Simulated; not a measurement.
Geometry relaxation of GaN (part 1 of 2)

- system: GaN (4 atoms in the cell)
- method: DFT, LDA, PAW with the program's default frozen-core files, scalar-relativistic, no spin polarisation

The structure was built on a prototype by a generator; it need not be a known phase. It belongs to a series of runs on one base structure; here: bulk cell relaxed.

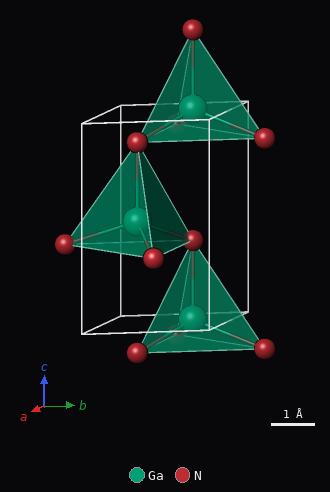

**Figure 1.** The structure as given in the input (polyhedral view of the cell of the calculation, seen slightly off an axis; polyhedra are completed across the faces of the cell).

### The input
```yaml
crystal:
  lattice:
    - [3.068064046, 0.0, 0.0]
    - [-1.534032023, 2.6570214043, 0.0]
    - [0.0, 0.0, 5.000944395]
  atoms:
    - { symbol: Ga, position: [0.3333333333, 0.6666666667, 0.0] }
    - { symbol: Ga, position: [0.6666666667, 0.3333333333, 0.5] }
    - { symbol: "N", position: [0.3333333333, 0.6666666667, 0.376] }
    - { symbol: "N", position: [0.6666666667, 0.3333333333, 0.876] }
kpoints:
  mp_grid: { grid: [12, 12, 7] }
scf:
  occupations: { method: fermi_dirac, width: 0.02 }
hamiltonian:
  xc: lda
  pseudopotentials: { kind: paw }
output:
  forces: true
  stress: true
relax:
  f_tol: 0.005
  max_steps: 40
  cell: {}
```

Hardware: 3 threads of Arm Neoverse V1, 24 GiB of memory available, shared host.

Command:
```bash
dft run input.yaml --threads 3 --pin off --max-ram 8192MiB --backend cpu --events-out ev --progress --plain --runs-dir out
```

### Output
```
Engine: dft, aarch64-unknown-linux-gnu
Pseudopotentials: kind: paw
Pseudopotential: Ga, paw, valence charge 13, recommended cutoff 420 eV (normal), Ga.paw
Pseudopotential: N, paw, valence charge 5, recommended cutoff 420 eV (normal), N.paw
Functional definition: SPW92
  exchange = slater_x
  correlation = pw_c
Crystal: 4 atoms, lattice volume = 40.767 Å³
Basis set: ecut = 420 eV, 785 PW (Γ)
Bands: 22, of which v1, the nominal top of the filled ones, is band 18 counted from 1 (17 counted from 0)
Symmetry: 12 space group operations
Space group: P63mc (ITA 186), of the structure as read, at distance tolerance 3.4e-5 Å
k-points: 76 of 1008 (time reversal used)
Non-local potential: Ga, projectors of the file, l = 0: 2, l = 1: 2, l = 2: 3, l = 3: 1
Non-local potential: N, projectors of the file, l = 0: 2, l = 1: 2, l = 2: 1
PAW form: soft (Blöchl's): semilocal exchange-correlation on the pseudo side does not see the compensation charge
PAW frozen core: Ga, regenerated for the run's functional, and the local potential with it (the file was generated under x = pbe(κ = 0.804, μ = 0.2195149727645171), c = pbe(β = 0.06672455060314922))
PAW frozen core: N, regenerated for the run's functional, and the local potential with it (the file was generated under x = pbe(κ = 0.804, μ = 0.2195149727645171), c = pbe(β = 0.06672455060314922))
PAW one-centre angular grid: Ga, 590 points (default); XC on 64 Gauss nodes
PAW one-centre angular grid: N, 110 points (default); XC on 64 Gauss nodes
Initial density: superposition of atomic densities (neutral atoms: chi_scale 0, normalization atom), corrected by the library's trained network
Initial wavefunctions: pseudopotential atomic-orbital guess
Functional: x = slater, c = lda
SCF iter   1: F=—  HF=-8164.014364 eV  |F-HF|=—  |Δ(HF+E_count)|=         —  Δρ=1.33e-2  dr2=6.39e-2  ethr=1.77e-3  ⟨swp⟩=5.6  Hψ=7280  notcnv=0
preconditioner: auto → none  [insulator: Δε(μ)=2.576 eV  Ē_g=17.314 eV  σ=0.020 eV  W_gap=1.00  n_scr=10 (ndim 8)  ℏωp=34.9 eV  f_vac=0.002  D(μ)=0.00/eV (n_scr^D=0)  ε∞_Penn≈5.1]
SCF iter   2: F=—  HF=-8163.995180 eV  |F-HF|=—  |Δ(HF+E_count)|=   1.92e-2  Δρ=3.30e-3  dr2=3.12e-3  ethr=1.78e-4  ⟨swp⟩=2.8  Hψ=3750  notcnv=0
SCF iter   3: F=—  HF=-8163.994205 eV  |F-HF|=—  |Δ(HF+E_count)|=   9.75e-4  Δρ=1.28e-3  dr2=1.97e-4  ethr=8.68e-6  ⟨swp⟩=2.3  Hψ=2715  notcnv=0
SCF iter   4: F=—  HF=-8163.994131 eV  |F-HF|=—  |Δ(HF+E_count)|=   7.42e-5  Δρ=2.58e-4  dr2=1.80e-5  ethr=5.48e-7  ⟨swp⟩=2.0  Hψ=2784  notcnv=0
SCF iter   5: F=—  HF=-8163.994119 eV  |F-HF|=—  |Δ(HF+E_count)|=   1.26e-5  Δρ=3.34e-5  dr2=2.32e-7  ethr=4.99e-8  ⟨swp⟩=2.0  Hψ=3040  notcnv=0
SCF iter   6: F=-8163.994119 eV  HF=-8163.994119 eV  |F-HF|=3.52e-9  |Δ(HF+E_count)|=   9.09e-9  Δρ=2.84e-6  dr2=1.82e-9  ethr=2.78e-10  ⟨swp⟩=4.0  Hψ=5721  notcnv=0
SCF 1 converged in 6 iterations: F = -8163.994119 eV  dr2 = 1.82e-9
  greatest PAW one-centre occupation: 0.996 electrons in one spin orbital (limit 2), on the Ga atom at site 1 (counted from 0), in its partial waves of l = 2
relax step   1: F+E_penalty+E_count = -8163.99411852 eV  Δ(F+E_penalty+E_count) = +0.000e0 eV  max|allowed force component| = 1.502e-2 eV/Å  Δτ_max = 0.0000 Å  P = +19.551 GPa  Ω = 40.767 Å³  (6 SCF iters, dr2 threshold 1.00e-7 eV, accepted)
Crystal: 4 atoms, lattice volume = 42.635 Å³
Basis set: ecut = 420 eV, 833 PW (Γ)
Initial density: handed on by an earlier stage of this run
Initial wavefunctions: those handed on with the density
iter 1 solved again at ethr=1.34e-4 eV; its pass at ethr=3.10e-3 eV (dr2=4.81e-2 eV) is discarded
SCF iter   1: F=—  HF=-8164.156620 eV  |F-HF|=—  |Δ(HF+E_count)|=         —  Δρ=1.02e-2  dr2=4.88e-2  ethr=1.34e-4  ⟨swp⟩=1.2  Hψ=9191  notcnv=0
preconditioner: auto → Resta (q_TF=auto, 2.652 Å⁻¹)  ε∞=5.0  [insulator: Δε(μ)=2.289 eV  Ē_g=16.997 eV  σ=0.020 eV  W_gap=1.00  n_scr=22 (ndim 8)  ℏωp=34.1 eV  f_vac=0.008  D(μ)=0.00/eV (n_scr^D=0)  ε∞_Penn≈5.0]
SCF iter   2: F=—  HF=-8164.142484 eV  |F-HF|=—  |Δ(HF+E_count)|=   1.41e-2  Δρ=2.05e-3  dr2=1.89e-3  ethr=1.34e-4  ⟨swp⟩=2.0  Hψ=2434  notcnv=0
SCF iter   3: F=—  HF=-8164.142019 eV  |F-HF|=—  |Δ(HF+E_count)|=   4.65e-4  Δρ=1.19e-3  dr2=5.00e-4  ethr=5.26e-6  ⟨swp⟩=2.0  Hψ=2639  notcnv=0
SCF iter   4: F=—  HF=-8164.141969 eV  |F-HF|=—  |Δ(HF+E_count)|=   5.03e-5  Δρ=3.96e-4  dr2=5.04e-5  ethr=1.39e-6  ⟨swp⟩=2.4  Hψ=3047  notcnv=0
SCF iter   5: F=—  HF=-8164.141923 eV  |F-HF|=—  |Δ(HF+E_count)|=   4.56e-5  Δρ=1.08e-4  dr2=3.66e-6  ethr=1.40e-7  ⟨swp⟩=2.0  Hψ=3036  notcnv=0
SCF iter   6: F=-8164.141923 eV  HF=-8164.141924 eV  |F-HF|=1.34e-8  |Δ(HF+E_count)|=   2.88e-7  Δρ=1.81e-5  dr2=8.17e-8  ethr=1.11e-9  ⟨swp⟩=4.8  Hψ=6750  notcnv=0
SCF 2 converged in 6 iterations: F = -8164.141923 eV  dr2 = 8.17e-8
relax step   2: F+E_penalty+E_count = -8164.14192349 eV  Δ(F+E_penalty+E_count) = -1.478e-1 eV  max|allowed force component| = 1.724e-2 eV/Å  Δτ_max = 0.0003 Å  P = +7.605 GPa  Ω = 42.635 Å³  energy of the carried Pulay correction = -8.015e-3 eV  (6 SCF iters, dr2 threshold 4.00e-7 eV, accepted)
Crystal: 4 atoms, lattice volume = 43.917 Å³
Basis set: ecut = 420 eV, 845 PW (Γ)
iter 1 solved again at ethr=5.38e-5 eV; its pass at ethr=3.10e-3 eV (dr2=1.94e-2 eV) is discarded
SCF iter   1: F=—  HF=-8164.175393 eV  |F-HF|=—  |Δ(HF+E_count)|=         —  Δρ=6.39e-3  dr2=1.98e-2  ethr=5.38e-5  ⟨swp⟩=2.0  Hψ=10323  notcnv=0
preconditioner: auto → Resta (q_TF=auto, 2.639 Å⁻¹)  ε∞=5.0  [insulator: Δε(μ)=2.119 eV  Ē_g=16.778 eV  σ=0.020 eV  W_gap=1.00  n_scr=22 (ndim 8)  ℏωp=33.6 eV  f_vac=0.009  D(μ)=0.00/eV (n_scr^D=0)  ε∞_Penn≈5.0]
SCF iter   2: F=—  HF=-8164.169680 eV  |F-HF|=—  |Δ(HF+E_count)|=   5.71e-3  Δρ=1.27e-3  dr2=7.73e-4  ethr=5.38e-5  ⟨swp⟩=2.0  Hψ=2424  notcnv=0
SCF iter   3: F=—  HF=-8164.169557 eV  |F-HF|=—  |Δ(HF+E_count)|=   1.23e-4  Δρ=7.81e-4  dr2=2.11e-4  ethr=2.15e-6  ⟨swp⟩=2.2  Hψ=2721  notcnv=0
SCF iter   4: F=—  HF=-8164.169547 eV  |F-HF|=—  |Δ(HF+E_count)|=   9.51e-6  Δρ=2.83e-4  dr2=2.52e-5  ethr=5.87e-7  ⟨swp⟩=2.3  Hψ=2933  notcnv=0
SCF iter   5: F=—  HF=-8164.169521 eV  |F-HF|=—  |Δ(HF+E_count)|=   2.60e-5  Δρ=8.72e-5  dr2=1.90e-6  ethr=6.99e-8  ⟨swp⟩=2.0  Hψ=3034  notcnv=0
SCF iter   6: F=-8164.169521 eV  HF=-8164.169521 eV  |F-HF|=9.75e-8  |Δ(HF+E_count)|=   6.76e-8  Δρ=3.12e-5  dr2=2.17e-7  ethr=1.11e-9  ⟨swp⟩=5.0  Hψ=6454  notcnv=0
SCF 3 converged in 6 iterations: F = -8164.169521 eV  dr2 = 2.17e-7
  greatest PAW one-centre occupation: 0.996 electrons in one spin orbital (limit 2), on the Ga atom at site 0 (counted from 0), in its partial waves of l = 2
relax step   3: F+E_penalty+E_count = -8164.16952132 eV  Δ(F+E_penalty+E_count) = -2.760e-2 eV  max|allowed force component| = 1.499e-2 eV/Å  Δτ_max = 0.0007 Å  P = +0.776 GPa  Ω = 43.917 Å³  energy of the carried Pulay correction = -1.331e-2 eV  (6 SCF iters, dr2 threshold 4.00e-7 eV, accepted)
Crystal: 4 atoms, lattice volume = 44.068 Å³
iter 1 solved again at ethr=6.73e-7 eV; its pass at ethr=3.10e-3 eV (dr2=2.42e-4 eV) is discarded
SCF iter   1: F=—  HF=-8164.169376 eV  |F-HF|=—  |Δ(HF+E_count)|=         —  Δρ=7.01e-4  dr2=2.42e-4  ethr=6.73e-7  ⟨swp⟩=2.1  Hψ=8889  notcnv=0
preconditioner: auto → Resta (q_TF=auto, 2.638 Å⁻¹)  ε∞=5.0  [insulator: Δε(μ)=2.140 eV  Ē_g=16.757 eV  σ=0.020 eV  W_gap=1.00  n_scr=22 (ndim 8)  ℏωp=33.6 eV  f_vac=0.007  D(μ)=0.00/eV (n_scr^D=0)  ε∞_Penn≈5.0]
SCF iter   2: F=—  HF=-8164.169306 eV  |F-HF|=—  |Δ(HF+E_count)|=   6.99e-5  Δρ=1.52e-4  dr2=1.09e-5  ethr=6.73e-7  ⟨swp⟩=2.0  Hψ=2130  notcnv=0
SCF iter   3: F=—  HF=-8164.169305 eV  |F-HF|=—  |Δ(HF+E_count)|=   1.47e-6  Δρ=9.35e-5  dr2=2.99e-6  ethr=3.02e-8  ⟨swp⟩=2.3  Hψ=2723  notcnv=0
SCF iter   4: F=—  HF=-8164.169305 eV  |F-HF|=—  |Δ(HF+E_count)|=   1.66e-7  Δρ=3.19e-5  dr2=2.90e-7  ethr=1.11e-9  ⟨swp⟩=3.5  Hψ=8462  notcnv=0
SCF iter   5: F=-8164.169304 eV  HF=-8164.169304 eV  |F-HF|=7.92e-9  |Δ(HF+E_count)|=   3.09e-7  Δρ=1.14e-5  dr2=3.33e-8  ethr=8.05e-10  ⟨swp⟩=4.8  Hψ=6450  notcnv=0
SCF 4 converged in 5 iterations: F = -8164.169304 eV  dr2 = 3.33e-8
relax step   4: F+E_penalty+E_count = -8164.16930430 eV  Δ(F+E_penalty+E_count) = +2.170e-4 eV  max|allowed force component| = 8.465e-3 eV/Å  Δτ_max = 0.0002 Å  P = +0.037 GPa  Ω = 44.068 Å³  energy of the carried Pulay correction = -1.392e-2 eV  (5 SCF iters, dr2 threshold 4.00e-7 eV, accepted)
Crystal: 4 atoms, lattice volume = 44.076 Å³
iter 1 solved again at ethr=1.17e-8 eV; its pass at ethr=3.10e-3 eV (dr2=4.19e-6 eV) is discarded
SCF iter   1: F=—  HF=-8164.169277 eV  |F-HF|=—  |Δ(HF+E_count)|=         —  Δρ=1.40e-4  dr2=4.18e-6  ethr=1.17e-8  ⟨swp⟩=2.0  Hψ=8887  notcnv=0
preconditioner: auto → Resta (q_TF=auto, 2.638 Å⁻¹)  ε∞=5.0  [insulator: Δε(μ)=2.146 eV  Ē_g=16.756 eV  σ=0.020 eV  W_gap=1.00  n_scr=22 (ndim 8)  ℏωp=33.6 eV  f_vac=0.006  D(μ)=0.00/eV (n_scr^D=0)  ε∞_Penn≈5.0]
SCF iter   2: F=—  HF=-8164.169276 eV  |F-HF|=—  |Δ(HF+E_count)|=   1.26e-6  Δρ=6.92e-5  dr2=1.06e-6  ethr=1.16e-8  ⟨swp⟩=2.0  Hψ=2780  notcnv=0
SCF iter   3: F=—  HF=-8164.169276 eV  |F-HF|=—  |Δ(HF+E_count)|=   3.14e-7  Δρ=1.25e-5  dr2=6.87e-8  ethr=2.93e-9  ⟨swp⟩=2.0  Hψ=2850  notcnv=0
SCF iter   4: F=-8164.169276 eV  HF=-8164.169276 eV  |F-HF|=2.92e-9  |Δ(HF+E_count)|=   7.66e-9  Δρ=4.63e-6  dr2=7.95e-9  ethr=4.59e-11  ⟨swp⟩=5.0  Hψ=6508  notcnv=0
SCF 5 converged in 4 iterations: F = -8164.169276 eV  dr2 = 7.95e-9
relax step   5: F+E_penalty+E_count = -8164.16927567 eV  Δ(F+E_penalty+E_count) = +2.863e-5 eV  max|allowed force component| = 5.985e-3 eV/Å  Δτ_max = 0.0006 Å  P = +0.001 GPa  Ω = 44.076 Å³  energy of the carried Pulay correction = -1.395e-2 eV  (4 SCF iters, dr2 threshold 1.65e-8 eV, accepted)
iter 1 solved again at ethr=2.02e-9 eV; its pass at ethr=3.10e-3 eV (dr2=7.28e-7 eV) is discarded
SCF iter   1: F=—  HF=-8164.169279 eV  |F-HF|=—  |Δ(HF+E_count)|=         —  Δρ=6.42e-5  dr2=7.19e-7  ethr=2.02e-9  ⟨swp⟩=2.0  Hψ=8853  notcnv=0
preconditioner: auto → Resta (q_TF=auto, 2.638 Å⁻¹)  ε∞=5.0  [insulator: Δε(μ)=2.145 eV  Ē_g=16.756 eV  σ=0.020 eV  W_gap=1.00  n_scr=22 (ndim 8)  ℏωp=33.6 eV  f_vac=0.006  D(μ)=0.00/eV (n_scr^D=0)  ε∞_Penn≈5.0]
SCF iter   2: F=—  HF=-8164.169279 eV  |F-HF|=—  |Δ(HF+E_count)|=   2.33e-7  Δρ=3.28e-5  dr2=2.09e-7  ethr=2.00e-9  ⟨swp⟩=1.0  Hψ=1672  notcnv=0
SCF iter   3: F=—  HF=-8164.169279 eV  |F-HF|=—  |Δ(HF+E_count)|=   6.51e-8  Δρ=3.63e-6  dr2=4.47e-9  ethr=5.80e-10  ⟨swp⟩=2.1  Hψ=2960  notcnv=0
SCF iter   4: F=—  HF=-8164.169279 eV  |F-HF|=—  |Δ(HF+E_count)|=  5.60e-10  Δρ=1.97e-6  dr2=9.77e-10  ethr=6.22e-12  ⟨swp⟩=5.0  Hψ=7302  notcnv=0
SCF iter   5: F=-8164.169279 eV  HF=-8164.169279 eV  |F-HF|=4.27e-11  |Δ(HF+E_count)|=   1.32e-9  Δρ=5.58e-7  dr2=1.01e-10  ethr=2.71e-12  ⟨swp⟩=4.6  Hψ=6261  notcnv=0
SCF 6 converged in 5 iterations: F = -8164.169279 eV  dr2 = 1.01e-10
relax step   6: F+E_penalty+E_count = -8164.16927914 eV  Δ(F+E_penalty+E_count) = -3.474e-6 eV  max|allowed force component| = 1.941e-5 eV/Å  Δτ_max = 0.0003 Å  P = -0.000 GPa  Ω = 44.076 Å³  energy of the carried Pulay correction = -1.395e-2 eV  (5 SCF iters, dr2 threshold 2.24e-9 eV, accepted)
Initial wavefunctions: pseudopotential atomic-orbital guess (no wavefunctions were taken with the density)
iter 1 solved again at ethr=1.93e-7 eV; its pass at ethr=3.10e-3 eV (dr2=6.95e-5 eV) is discarded
SCF iter   1: F=—  HF=-8164.188844 eV  |F-HF|=—  |Δ(HF+E_count)|=         —  Δρ=1.24e-3  dr2=4.46e-5  ethr=1.93e-7  ⟨swp⟩=3.0  Hψ=11064  notcnv=0
preconditioner: auto → Resta (q_TF=auto, 2.638 Å⁻¹)  ε∞=5.0  [insulator: Δε(μ)=2.149 eV  Ē_g=16.755 eV  σ=0.020 eV  W_gap=1.00  n_scr=22 (ndim 8)  ℏωp=33.6 eV  f_vac=0.006  D(μ)=0.00/eV (n_scr^D=0)  ε∞_Penn≈5.0]
SCF iter   2: F=—  HF=-8164.189060 eV  |F-HF|=—  |Δ(HF+E_count)|=   2.17e-4  Δρ=6.24e-4  dr2=1.06e-5  ethr=1.24e-7  ⟨swp⟩=2.0  Hψ=2134  notcnv=0
SCF iter   3: F=—  HF=-8164.189130 eV  |F-HF|=—  |Δ(HF+E_count)|=   6.97e-5  Δρ=1.56e-4  dr2=6.44e-7  ethr=2.93e-8  ⟨swp⟩=2.2  Hψ=2976  notcnv=0
SCF iter   4: F=—  HF=-8164.189136 eV  |F-HF|=—  |Δ(HF+E_count)|=   5.86e-6  Δρ=1.55e-5  dr2=5.05e-8  ethr=1.79e-9  ⟨swp⟩=2.0  Hψ=3034  notcnv=0
SCF iter   5: F=—  HF=-8164.189136 eV  |F-HF|=—  |Δ(HF+E_count)|=   5.06e-8  Δρ=5.13e-6  dr2=1.69e-9  ethr=1.40e-10  ⟨swp⟩=2.0  Hψ=2800  notcnv=0
SCF iter   6: F=—  HF=-8164.189136 eV  |F-HF|=—  |Δ(HF+E_count)|=   7.08e-9  Δρ=7.62e-7  dr2=6.56e-11  ethr=4.70e-12  ⟨swp⟩=2.0  Hψ=2879  notcnv=0
SCF iter   7: F=-8164.189136 eV  HF=-8164.189136 eV  |F-HF|=9.09e-13  |Δ(HF+E_count)|=  6.18e-11  Δρ=5.20e-8  dr2=6.25e-13  ethr=1.00e-12  ⟨swp⟩=4.0  Hψ=6011  notcnv=0
SCF 7 converged in 7 iterations: F = -8164.189136 eV  dr2 = 6.25e-13
relax step   7: F+E_penalty+E_count = -8164.18913591 eV  Δ(F+E_penalty+E_count) = -1.986e-2 eV  max|allowed force component| = 4.040e-4 eV/Å  Δτ_max = 0.0000 Å  P = +0.597 GPa  Ω = 44.076 Å³  stress off target by 6.03e-1 GPa  SCF on the basis re-selected at this cell (its energy is not comparable with the rows above)  (7 SCF iters)
basis re-selected at this cell: Δ(F+E_penalty+E_count) = -1.986e-2 eV, ΔP = +0.597 GPa vs the last step (what re-selecting the basis moved, of the pressure what is left beyond the Pulay correction that the steps carried, after the strain that the cell walked since its last selection, with what the two solves' SCF thresholds leave and, on support functions, any second-order correction that the steps lacked; it is no measure of the basis error at this ecutwfc). This SCF's stress stands 6.03e-1 GPa from its target on what of the cell is left free (relax.cell.stress_tol is 5.00e-2 GPa) and its largest allowed force component is 4.04e-4 eV/Å (relax.f_tol is 5.00e-3 eV/Å): not within both, so this SCF does not close the relaxation
Crystal: 4 atoms, lattice volume = 44.199 Å³
iter 1 solved again at ethr=4.49e-7 eV; its pass at ethr=3.10e-3 eV (dr2=1.62e-4 eV) is discarded
```

Cost: the run behind this (4 atoms in its input) took 25 s (wall time) on 3 threads of Arm Neoverse V1. The machine was shared, and the program was a development build.
